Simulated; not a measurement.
# Simulated STM of Pb(311)

Aim: Tersoff-Hamann images and vacuum spectra of Pb(311).

Program: an electronic-structure code. Level of theory: plane-wave DFT, r2SCAN, built-in PAW, in the first sound run; inputs show where later runs differ. Results are calculated unless marked as measured.

## (1) Starting point

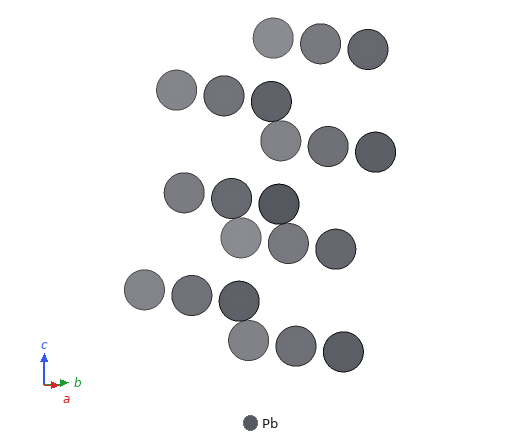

The cell as given, from the side, with the c axis up (lead dark grey). 3×1×1 cells are drawn.

The cell holds 7 atoms: 7 Pb. Its edges and angles: a = 3.500 Å, b = 6.062 Å, c = 25.955 Å, α = 90.0°, β = 90.0°, γ = 106.8°. Vacuum lies along c.

## (2) Relaxing the slab

The structure is relaxed first, because levels and dipoles at a surface follow the positions of the outer atoms.

Input file input.yaml:

```yaml
crystal:
  lattice:
    - [3.50017857, 0.0, 0.0]
    - [-1.75008928, 5.8043895, 0.0]
    - [0.0, 0.0, 25.954886934]
  atoms:
    - { symbol: Pb, position: [0.81818182, 0.63636364, 0.327491313] }
    - { symbol: Pb, position: [0.09090909, 0.18181818, 0.3849942086] }
    - { symbol: Pb, position: [0.36363636, 0.72727273, 0.4424971043] }
    - { symbol: Pb, position: [0.63636364, 0.27272727, 0.5] }
    - { symbol: Pb, position: [0.90909091, 0.81818182, 0.5575028957] }
    - { symbol: Pb, position: [0.18181818, 0.36363636, 0.6150057914] }
    - { symbol: Pb, position: [0.45454545, 0.90909091, 0.672508687] }
kpoints:
  mp_grid: { grid: [8, 5, 1] }
hamiltonian:
  xc: r2scan
scf:
  occupations: { method: fermi_dirac, width: 0.1 }
  convergence: { dr2_threshold: 1.0e-08 }
efield:
  axis: 3
  dipole_correction: true
  ramp_position: 0.97
  ramp_width: 0.06
relax:
  f_tol: 0.015
  max_steps: 90
  constraints: [{ sites: [0, 1] }]
output:
  write_potential: true
  write_density: true
  volumetric_format: npy
```

Launch:

```sh
$ dft run input.yaml --threads 4 --pin off --max-ram 6144MiB --backend cpu --events-out ev --progress --plain --runs-dir out
```

Numbers of over 12 decimals in the logs are rounded to 6 here.

Log:

```text
Warning: crystal.symmetry: narrowed to the stabiliser of the k-point mesh — unitary ops 2 → 1; excluded 1 operation that carries a point of the 8×5×1 mesh (shift [0, 0, 0]) off the mesh (the run samples exactly the mesh kpoints.mp_grid names, as under crystal.symmetry.detect: false, and its converged state has the mesh's symmetry, not the crystal's; ε∞, the Born charges and the force constants of a linear response (`dielectric:` by the response, `phonons.method: dfpt`) are averaged over those of the crystal's operations that the state keeps within a tolerance, where `mesh_tensors`, `unaveraged_element` or `gamma_mean_max_change_ev_ang2` stands beside them; [rest of the remark cut]
Engine: dft, aarch64-unknown-linux-gnu
Pseudopotentials: kind: paw
Pseudopotential: Pb, paw, valence charge 14, recommended cutoff 500 eV (meta_gga), Pb.paw
Functional definition: r2SCAN
  parameter k0 = 0.174
  parameter k1 = 0.065
  parameter a1 = 4.9479
  exchange = r2scan_x(k0 = k0, k1 = k1, a1 = a1)
  correlation = r2scan_c
Crystal: 7 atoms, lattice volume = 527.310 Å³
Basis set: ecut = 500 eV, 13389 PW (Γ), exchange–correlation on 108×180×768 points (64 copies of the dense FFT grid, shifted against one another)
Bands: 59, of which v1, the nominal top of the filled ones, is band 49 counted from 1 (48 counted from 0)
Symmetry: 1 space group operations
k-points: 21 of 40 (time reversal used)
Non-local potential: Pb, projectors of the file, l = 0: 2, l = 1: 2, l = 2: 2, l = 3: 2
PAW form: soft (Blöchl's): semilocal exchange-correlation on the pseudo side does not see the compensation charge
PAW frozen core: Pb, regenerated for the run's functional (the file was generated under x = pbe(κ = 0.804, μ = 0.219515), c = pbe(β = 0.066725))
PAW one-centre angular grid: Pb, 590 points (default); XC on 160 Gauss nodes
Initial density: superposition of atomic densities (neutral atoms: chi_scale 0, normalization atom), corrected by the library's trained network
Initial wavefunctions: pseudopotential atomic-orbital guess
Functional: x = r2scan, c = r2scan; τ floored in thin density (d = 2e-4 eV/Å³)
SCF iter   1: F=—  HF=-83445.070250 eV  |F-HF|=—  |Δ(HF+E_count)|=         —  Δρ=4.39e-3  dr2=1.05e-1  dr2_τ=5.63e-3  ethr=1.77e-3  p=-0.000 e·Å  D=-1.57e-10 V/Å  ΔV_dip=0.00 eV  dr2_dipole=9.67e-10  V_vac-E_F(+/−)=3.67/3.67 eV  ⟨swp⟩=10.1  Hψ=5375  notcnv=0
efield: sawtooth ramp at fractional position 0.9700 (set: `efield.ramp_position`, or a place that a band, a saddle search or an elastic batch's reference lends), width 0.0600; the density the first Hamiltonian is built on has a dipole p = -0.000 e·Å; the dipole correction subtracts the counter field D = -1.57e-10 V/Å, which shifts the + side's vacuum level by +0.00 eV against the − side's; the planar-averaged density in the ramp window peaks in size at 1.2e-5 e/Å³
preconditioner: auto → LDOS  [metal: Δε(μ)=0.038 eV  Ē_g=16.381 eV  σ=0.100 eV  W_gap=0.09  n_scr=74 (ndim 8)  ℏωp=16.0 eV  f_vac=0.536  D(μ)=3.39/eV (n_scr^D=8)  β→1.0]
SCF iter   2: F=—  HF=-83445.083196 eV  |F-HF|=—  |Δ(HF+E_count)|=   1.29e-2  Δρ=2.68e-3  dr2=3.17e-2  dr2_τ=7.46e-4  ethr=1.07e-4  p=0.000 e·Å  D=1.65e-6 V/Å  ΔV_dip=-0.00 eV  dr2_dipole=1.33e-8  V_vac-E_F(+/−)=3.78/3.78 eV  ⟨swp⟩=2.4  Hψ=2675  notcnv=0  defer=12
SCF iter   3: F=—  HF=-83445.070730 eV  |F-HF|=—  |Δ(HF+E_count)|=   1.25e-2  Δρ=3.65e-4  dr2=1.70e-3  dr2_τ=2.82e-5  ethr=3.24e-5  p=-0.000 e·Å  D=-2.03e-6 V/Å  ΔV_dip=0.00 eV  dr2_dipole=2.05e-10  V_vac-E_F(+/−)=3.79/3.79 eV  ⟨swp⟩=2.0  Hψ=2344  notcnv=0  defer=12
SCF iter   4: F=—  HF=-83445.071437 eV  |F-HF|=—  |Δ(HF+E_count)|=   7.07e-4  Δρ=1.16e-4  dr2=1.56e-4  dr2_τ=5.30e-6  ethr=1.74e-6  p=0.000 e·Å  D=3.30e-7 V/Å  ΔV_dip=-0.00 eV  dr2_dipole=9.08e-10  V_vac-E_F(+/−)=3.82/3.82 eV  ⟨swp⟩=3.0  Hψ=2634  notcnv=0  defer=12
SCF iter   5: F=—  HF=-83445.071439 eV  |F-HF|=—  |Δ(HF+E_count)|=   1.39e-6  Δρ=3.99e-5  dr2=1.27e-5  dr2_τ=5.64e-7  ethr=1.59e-7  p=-0.000 e·Å  D=-1.10e-10 V/Å  ΔV_dip=0.00 eV  dr2_dipole=3.15e-10  V_vac-E_F(+/−)=3.82/3.82 eV  ⟨swp⟩=2.0  Hψ=2175  notcnv=0  defer=12
SCF iter   6: F=—  HF=-83445.071442 eV  |F-HF|=—  |Δ(HF+E_count)|=   3.68e-6  Δρ=1.21e-5  dr2=1.07e-6  dr2_τ=3.72e-8  ethr=1.30e-8  p=0.000 e·Å  D=6.31e-8 V/Å  ΔV_dip=-0.00 eV  dr2_dipole=5.08e-11  V_vac-E_F(+/−)=3.82/3.82 eV  ⟨swp⟩=2.0  Hψ=2154  notcnv=0  defer=12
SCF iter   7: F=—  HF=-83445.071380 eV  |F-HF|=—  |Δ(HF+E_count)|=   6.23e-5  Δρ=4.43e-6  dr2=1.79e-7  dr2_τ=6.74e-9  ethr=1.09e-9  p=0.000 e·Å  D=2.22e-8 V/Å  ΔV_dip=-0.00 eV  dr2_dipole=3.28e-12  V_vac-E_F(+/−)=3.82/3.82 eV  ⟨swp⟩=2.0  Hψ=2204  notcnv=0  defer=12
SCF iter   8: F=-83445.071380 eV  HF=-83445.071380 eV  |F-HF|=8.18e-9  |Δ(HF+E_count)|=   1.05e-7  Δρ=9.62e-7  dr2=6.49e-9  dr2_τ=2.67e-10  ethr=1.02e-11  p=-0.000 e·Å  D=-1.39e-9 V/Å  ΔV_dip=0.00 eV  dr2_dipole=9.85e-13  V_vac-E_F(+/−)=3.82/3.82 eV  ⟨swp⟩=9.1  Hψ=10436  notcnv=0
SCF 1 converged in 8 iterations: F = -83445.071380 eV  dr2 = 6.49e-9
  greatest PAW one-centre occupation: 0.977 electrons in one spin orbital (limit 2), on the Pb atom at site 3 (counted from 0), in its partial waves of l = 2
relax step   1: F+E_penalty+E_count = -83445.07138017 eV  Δ(F+E_penalty+E_count) = +0.000e0 eV  max|allowed force component| = 5.048e-1 eV/Å  Δτ_max = 0.0000 Å  (8 SCF iters, accepted)
Initial density: handed on by an earlier stage of this run
Initial wavefunctions: those handed on with the density
iter 1 solved again at ethr=1.94e-4 eV; its pass at ethr=3.10e-3 eV (dr2=1.90e-1 eV) is discarded
SCF iter   1: F=—  HF=-83443.873240 eV  |F-HF|=—  |Δ(HF+E_count)|=         —  Δρ=3.02e-3  dr2=1.92e-1  dr2_τ=2.00e0  ethr=1.94e-4  p=0.000 e·Å  D=1.54e-9 V/Å  ΔV_dip=-0.00 eV  dr2_dipole=8.24e-2  V_vac-E_F(+/−)=3.79/3.79 eV  ⟨swp⟩=1.1  Hψ=4967  notcnv=0  defer=9
efield: sawtooth ramp at fractional position 0.9700 (set: `efield.ramp_position`, or a place that a band, a saddle search or an elastic batch's reference lends), width 0.0600; the density the first Hamiltonian is built on has a dipole p = 0.000 e·Å; the dipole correction subtracts the counter field D = 1.54e-9 V/Å, which shifts the + side's vacuum level by -0.00 eV against the − side's; the planar-averaged density in the ramp window peaks in size at 8.2e-8 e/Å³
preconditioner: auto → LDOS  [metal: Δε(μ)=0.055 eV  Ē_g=16.362 eV  σ=0.100 eV  W_gap=0.14  n_scr=74 (ndim 8)  ℏωp=16.0 eV  f_vac=0.541  D(μ)=3.21/eV (n_scr^D=8)  β→1.0]
[...]
SCF iter   2: F=—  HF=-83445.202261 eV  |F-HF|=—  |Δ(HF+E_count)|=   3.77e-2  Δρ=4.86e-4  dr2=2.31e-3  dr2_τ=3.11e-5  ethr=9.43e-7  p=-0.003 e·Å  D=-1.09e-3 V/Å  ΔV_dip=0.03 eV  dr2_dipole=1.94e-4  V_vac-E_F(+/−)=3.95/3.92 eV  ⟨swp⟩=3.0  Hψ=2782  notcnv=0  defer=12
SCF iter   3: F=—  HF=-83445.201685 eV  |F-HF|=—  |Δ(HF+E_count)|=   5.75e-4  Δρ=1.72e-4  dr2=3.48e-4  dr2_τ=9.91e-7  ethr=9.43e-7  p=-0.004 e·Å  D=-1.27e-3 V/Å  ΔV_dip=0.03 eV  dr2_dipole=6.76e-5  V_vac-E_F(+/−)=3.95/3.92 eV  ⟨swp⟩=2.0  Hψ=2259  notcnv=0  defer=12
SCF iter   4: F=—  HF=-83445.201673 eV  |F-HF|=—  |Δ(HF+E_count)|=   1.26e-5  Δρ=9.79e-5  dr2=1.03e-4  dr2_τ=4.14e-7  ethr=3.55e-7  p=-0.004 e·Å  D=-1.35e-3 V/Å  ΔV_dip=0.03 eV  dr2_dipole=1.15e-5  V_vac-E_F(+/−)=3.95/3.92 eV  ⟨swp⟩=1.0  Hψ=1227  notcnv=0  defer=12
SCF iter   5: F=—  HF=-83445.201665 eV  |F-HF|=—  |Δ(HF+E_count)|=   8.17e-6  Δρ=2.67e-5  dr2=6.42e-6  dr2_τ=7.17e-8  ethr=1.05e-7  p=-0.004 e·Å  D=-1.41e-3 V/Å  ΔV_dip=0.04 eV  dr2_dipole=3.11e-7  V_vac-E_F(+/−)=3.95/3.92 eV  ⟨swp⟩=2.0  Hψ=2262  notcnv=0  defer=12
SCF iter   6: F=—  HF=-83445.201600 eV  |F-HF|=—  |Δ(HF+E_count)|=   6.52e-5  Δρ=8.47e-6  dr2=5.24e-7  dr2_τ=5.94e-9  ethr=6.55e-9  p=-0.004 e·Å  D=-1.39e-3 V/Å  ΔV_dip=0.04 eV  dr2_dipole=1.36e-8  V_vac-E_F(+/−)=3.95/3.92 eV  ⟨swp⟩=2.0  Hψ=2270  notcnv=0  defer=12
SCF iter   7: F=—  HF=-83445.201599 eV  |F-HF|=—  |Δ(HF+E_count)|=   9.27e-8  Δρ=4.79e-6  dr2=2.29e-7  dr2_τ=6.78e-10  ethr=5.35e-10  p=-0.004 e·Å  D=-1.39e-3 V/Å  ΔV_dip=0.04 eV  dr2_dipole=2.41e-8  V_vac-E_F(+/−)=3.95/3.92 eV  ⟨swp⟩=2.0  Hψ=2295  notcnv=0  defer=12
SCF iter   8: F=—  HF=-83445.201599 eV  |F-HF|=—  |Δ(HF+E_count)|=   1.37e-8  Δρ=1.60e-6  dr2=2.29e-8  dr2_τ=9.57e-11  ethr=2.33e-10  p=-0.004 e·Å  D=-1.39e-3 V/Å  ΔV_dip=0.04 eV  dr2_dipole=1.90e-9  V_vac-E_F(+/−)=3.95/3.92 eV  ⟨swp⟩=2.7  Hψ=2312  notcnv=0  defer=12
SCF iter   9: F=-83445.201599 eV  HF=-83445.201599 eV  |F-HF|=2.04e-10  |Δ(HF+E_count)|=   2.75e-9  Δρ=1.54e-7  dr2=3.25e-10  dr2_τ=7.42e-12  ethr=1.02e-11  p=-0.004 e·Å  D=-1.39e-3 V/Å  ΔV_dip=0.04 eV  dr2_dipole=6.34e-11  V_vac-E_F(+/−)=3.95/3.92 eV  ⟨swp⟩=9.3  Hψ=8811  notcnv=0
SCF 5 converged in 9 iterations: F = -83445.201599 eV  dr2 = 3.25e-10
relax step   5: F+E_penalty+E_count = -83445.20159944 eV  Δ(F+E_penalty+E_count) = -1.986e-4 eV  max|allowed force component| = 2.876e-3 eV/Å  Δτ_max = 0.0238 Å  (9 SCF iters, accepted)
NSCF: frozen V_eff on 21 k-points
the band table was solved once a step of the walk had ended and its energy, with any forces and stress, was formed, with the checks that follow a solve (5733 applications of the Hamiltonian). They found nothing against the state; the energy, forces and stress were not computed again (output.eigenvalues in the input reference)
iter 1 solved again at ethr=1.00e-12 eV; its pass at ethr=3.10e-3 eV (dr2=3.23e-10 eV) is discarded
SCF iter   1: F=—  HF=-83445.201599 eV  |F-HF|=—  |Δ(HF+E_count)|=         —  Δρ=1.54e-7  dr2=3.25e-10  dr2_τ=7.42e-12  ethr=1.00e-12  p=-0.004 e·Å  D=-1.39e-3 V/Å  ΔV_dip=0.04 eV  dr2_dipole=6.34e-11  V_vac-E_F(+/−)=3.95/3.92 eV  ⟨swp⟩=2.1  Hψ=5878  notcnv=0
efield: sawtooth ramp at fractional position 0.9700 (kept from the solve that this one continues, or follows in the run), width 0.0600; the density the first Hamiltonian is built on has a dipole p = -0.004 e·Å; the dipole correction subtracts the counter field D = -1.39e-3 V/Å, which shifts the + side's vacuum level by +0.04 eV against the − side's; the planar-averaged density in the ramp window peaks in size at 7.6e-8 e/Å³
preconditioner: auto → LDOS  [metal: Δε(μ)=0.110 eV  Ē_g=16.348 eV  σ=0.100 eV  W_gap=0.27  n_scr=74 (ndim 8)  ℏωp=16.0 eV  f_vac=0.542  D(μ)=3.02/eV (n_scr^D=8)  β→1.0]
SCF iter   2: F=-83445.201599 eV  HF=-83445.201599 eV  |F-HF|=1.31e-10  |Δ(HF+E_count)|=  1.31e-10  Δρ=1.05e-7  dr2=1.17e-10  dr2_τ=4.17e-12  ethr=1.00e-12  p=-0.004 e·Å  D=-1.39e-3 V/Å  ΔV_dip=0.04 eV  dr2_dipole=7.25e-12  V_vac-E_F(+/−)=3.95/3.92 eV  ⟨swp⟩=8.2  Hψ=7138  notcnv=0
SCF 6 converged in 2 iterations: F = -83445.201599 eV  dr2 = 1.17e-10
NSCF: frozen V_eff on 21 k-points
the band table was solved once a step of the walk had ended and its energy, with any forces and stress, was formed, with the checks that follow a solve (5165 applications of the Hamiltonian). They found nothing against the state; the energy, forces and stress were not computed again (output.eigenvalues in the input reference)
WARN: The output density's exchange-correlation potential varies sharply where the density is thin. Do not read a vacuum level from v_tot or v_xc, or from such a field of the output density. On a cell that repeats whose density bears no net charge and no dipole along the vacuum's axis use v_es (v_loc + v_h of the components); under efield.dipole_correction with no amplitude use v_es + v_field, which holds any externa [...]
SCF converged after 2 iterations
Free energy (F): -83445.201599 eV
Harris-Foulkes:  -83445.201599 eV  (|F-HF|=1.31e-10)
Internal energy: -83445.100240 eV  (E = F + TS)
E sigma→0 (E₀):  -83445.150920 eV
Entropy (-TS):   -0.101360 eV (-14.480 meV/atom)
Fermi energy:    2.026515 eV
Dipole field:    D = -0.001390 V/Å  (p = -0.004050 e·Å, saw-weighted, corrected)
Work function:   Φ+ = 3.9514 eV   Φ− = 3.9153 eV
Levels:          The Fermi level and band energies are counted from a zero that moves with the ramp; work functions are not
--- Per-component energies (eV) ---
  E_band       = -1179.374196
  E_kinetic    = 2016.680385
  E_local      = -74087.698025  (includes V_loc(G=0)·N_el)
  E_nonlocal   = 2452.420133
  E_hartree    = 35891.532571
  E_xc         = -1453.156304
  E_vxc        = -1012.165972  (∫ρ·V_xc dr)
  E_paw        = -73038.095750  (= ΣΔE_a)
  E_vpaw       = -2407.657504  (= ΣTr[D̂ρ^β])
  E_aug_tail   = 0.000134  (compensation charges beyond the density's cutoff)
  E_vtau       = 75.985986  (kinetic-family band-sum trace: ∫τ·v_τ [+ j·A + Jᵃ·Aᵃ] dr)
  E_efield     = 0.000003  (sawtooth field / dipole correction)
  E_vefield    = -0.005403  (∫n·V_field dr)
  E_ewald      = 24766.458097
  E_core_change = 6.758517  (= ΣΔE_core)
  E_smearing   = -0.101360  (= −TS)
  E_closure    = 0.000000  (closes the sum)
  Σ components = -83445.201599   (vs F -83445.201599, Δ=0.00e0)
--- Forces (eV/Å), atoms counted from 1 ---
  atom   1  Pb    -0.01132188    -0.05285278     0.24541332
  atom   2  Pb     0.01135106     0.05816047    -0.24426294
  atom   3  Pb     0.00029565    -0.00114450     0.00015419
  atom   4  Pb    -0.00084202    -0.00016450    -0.00049015
  atom   5  Pb     0.00030927    -0.00009016     0.00209850
  atom   6  Pb     0.00001535    -0.00288256    -0.00146786
  atom   7  Pb     0.00019285    -0.00102697    -0.00144653
  max |Σ_I F_I| component: 1.49e-6 eV/Å
--- Band table (eV; the first three rows and the last of 21) ---
  k-point 0: bands = [... 45 lower, 0.2498, 0.7317, 1.4284, 2.5873, 2.9108, 4.1221, 5.0003, 5.4333, ... 6 higher]
  k-point 1: bands = [... 45 lower, 0.0311, 1.1192, 1.7402, 2.5909, 3.7586, 4.0020, 5.0641, 5.1086, ... 6 higher]
  k-point 2: bands = [... 45 lower, 0.9641, 1.4715, 2.4480, 3.4462, 3.9692, 4.5003, 4.6236, 4.7280, ... 6 higher]
  k-point 20: bands = [... 45 lower, -0.4257, -0.1212, 0.0111, 0.5425, 1.7382, 2.5811, 2.8890, 3.2406, ... 6 higher]
--- Relaxed structure (5 steps of the walk, 5 accepted, 0 SCFs on fresh bases) ---
  F+E_penalty+E_count = -83445.20159944 eV   max|allowed force component| = 2.876e-3 eV/Å
  atoms:
    - { symbol: Pb, position: [0.81818182, 0.63636364, 0.327491313] }
    - { symbol: Pb, position: [0.09090909, 0.181818, 0.384994] }
    - { symbol: Pb, position: [0.353497, 0.712943, 0.435531] }
    - { symbol: Pb, position: [0.620464, 0.250722, 0.500854] }
    - { symbol: Pb, position: [0.892483, 0.790398, 0.557319] }
    - { symbol: Pb, position: [0.149652, 0.318509, 0.619015] }
    - { symbol: Pb, position: [0.428231, 0.864643, 0.664085] }
```

Elapsed: 3.5 min, on 4 threads of Arm Neoverse V2, shared host; peak memory 2.3 GiB; 14 min of CPU time.

Relaxation path:

```csv
step,energy less that of the first step (eV),largest force component (eV/Å)
1,0.0000,0.5048
2,-0.1146,0.1729
3,-0.1287,0.0668
4,-0.1300,0.0112
5,-0.1302,0.0029
```

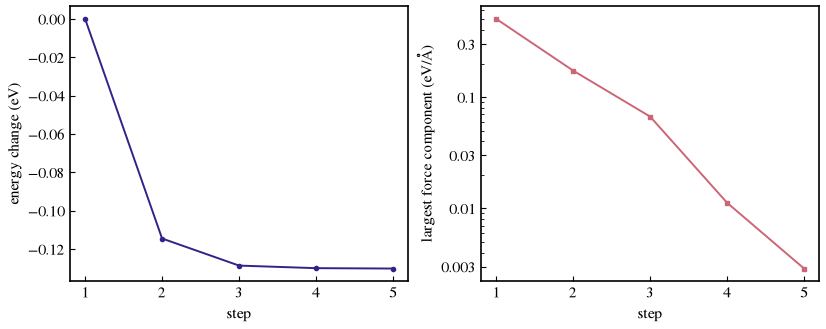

Energy and largest force along the relaxation.

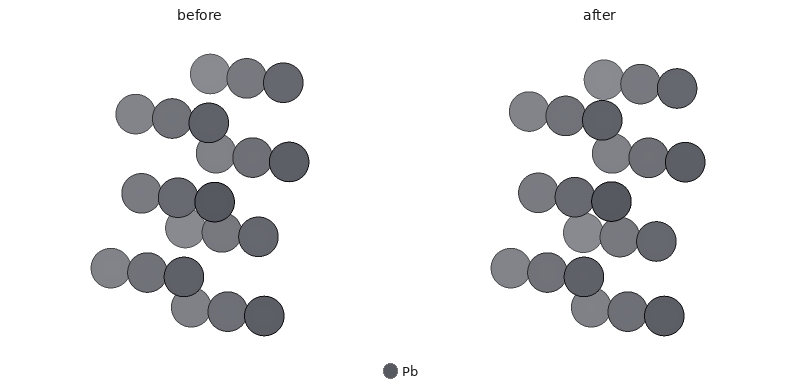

Before and after, at one scale.

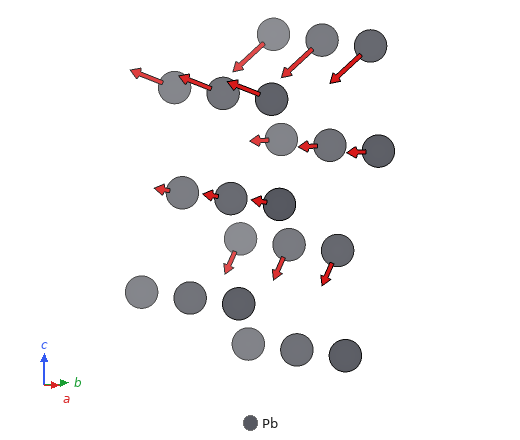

Displacements in the relaxation, exaggerated; the longest in the cell stands for 0.34 Å. 3×1×1 cells are drawn.

The atoms that moved most (Å):

```csv
atom,dx,dy,dz,length
Pb7,-0.014,-0.258,-0.219,0.338
Pb6,-0.034,-0.262,0.104,0.284
Pb3,-0.010,-0.083,-0.181,0.199
Pb5,-0.010,-0.161,-0.005,0.162
Pb4,-0.017,-0.128,0.022,0.131
```

This step gave:

| Property | Result |
| --- | --- |
| energy at zero smearing | -83445.1509 eV |
| work function, upper face | 3.951 eV |
| work function, lower face | 3.915 eV |
| dipole along the normal | -0.004050 e·Å |
| step between the vacuum levels | 0.03607 eV |

The relaxation took 5 steps and lowered the energy by 0.13 eV; the largest force on the free atoms ends at 0.0029 eV/Å.

The work function of the upper face is 3.95 eV.

(Part 1 of 3 ends here.)

[Logs are printed without paths, hosts, clocks, repeated set-up lines and the standing remarks that a program may print on its own settings, such as how far it seeks lower states.]

[Hosts, paths, dates, database ids (printed as entryN), source tags and the programs' standing remarks are cut or masked in the printed files.]
